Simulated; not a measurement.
# States layer by layer in Mg/Au(110)

The density of states of Mg/Au(110), projected onto the atoms of each layer (PBE-D3(BJ), 4 × 5 k-points in the plane). Symbols along the top name the layers, the dashed line is the Fermi level. The brightest or darkest 1 % of values share one colour.

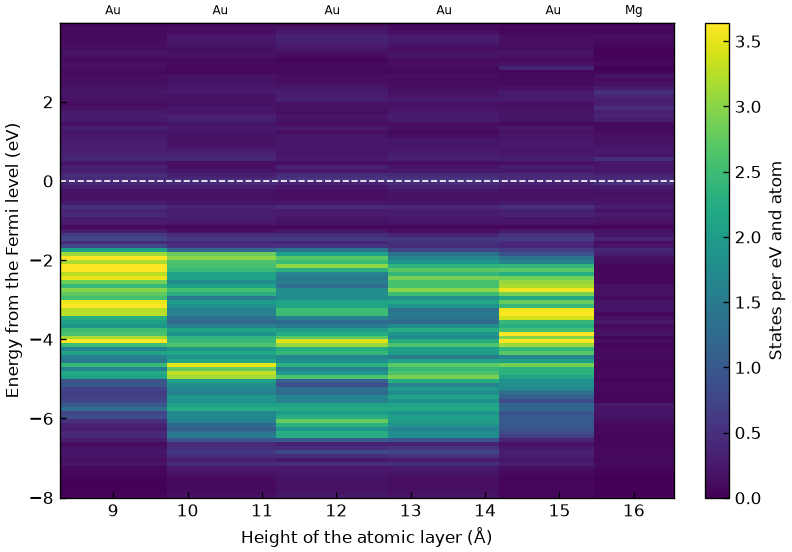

Within 1 eV of the Fermi level the Au layer at 9.0 Å has the most states, 0.31 per eV and atom, and several layers, among them the Mg one at 16.0 Å, the fewest, 0.25. There is one Mg atom to 47.1 Å² of surface. Mg sits on the upper face alone, in hollows; whether it would rather sit elsewhere isn't told here. The lower face is bare. Spin–orbit coupling is left out.

Unless a measurement is named, the values are calculated.

Measured cost: 9.1 min on 4 threads of Intel Xeon Platinum 8259CL at 2.50GHz (Skylake/Cascade Lake), shared host (relaxation of atoms and DOS, PBE-D3(BJ), MgAu20, 21 atoms, k-mesh 4×5×1, cutoff 420 eV).
